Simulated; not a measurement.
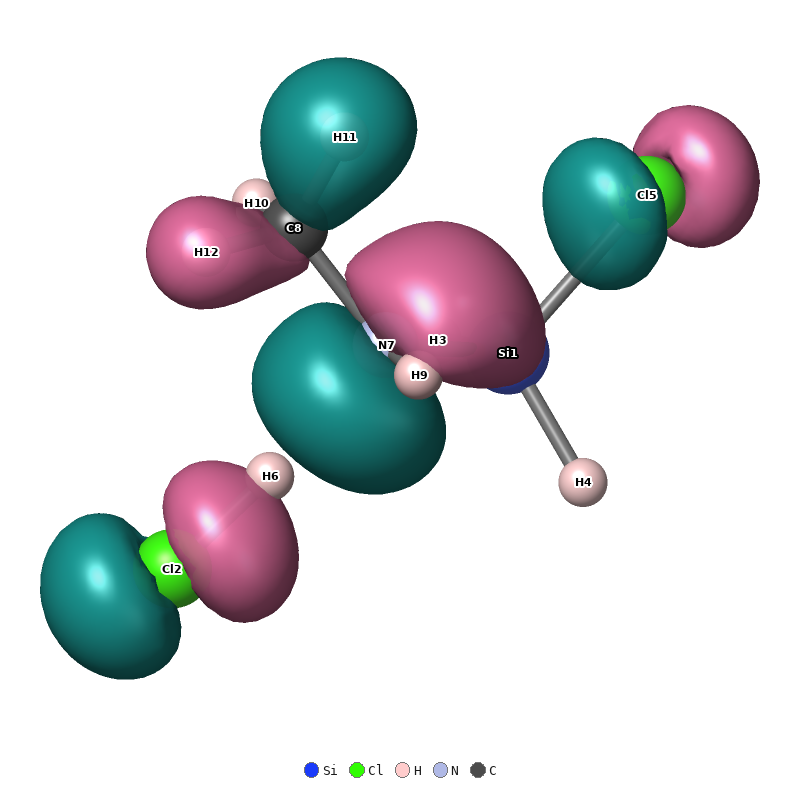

The picture shows: CH₆ClNSi···HCl. The HOMO at ±0.1 Å⁻³ᐟ² (teal and pink are the two phases), seen at a tilt.

The product side of a reaction path; geometry: PBE0-D4/def2-TZVP.

Level of theory: RKS PBE0-D4/def2-TZVPP.

```xyz
12

Si   -0.0518   -0.3494   -1.4754
Cl    1.7221   -1.8974    1.7157
H    -0.8978   -1.5326   -1.2230
H     1.2014   -0.6460   -2.1972
Cl   -1.1601    0.9475   -2.6298
H     1.1720   -0.9631    0.9409
N     0.3771    0.3244    0.0577
C    -0.6661    0.7149    1.0052
H     1.1278    1.0034    0.0246
H    -1.4185   -0.0747    1.0547
H    -1.1649    1.6463    0.7224
H    -0.2408    0.8267    2.0043
```

What is the character of this orbital?

Answer. It lies mainly on N7 (about 45 %), Cl2 (about 15 %), C8 (about 10 %), Cl5 (about 10 %) and Si1 (about 5 %). Its energy is −8.15 eV.

Time and hardware: the PBE0-D4/def2-TZVPP run behind this (12 atoms in its input) needed 2.7 s (wall time) on 8 threads of Arm Neoverse V2. The host was shared, so the time is rough. The program was a development build.
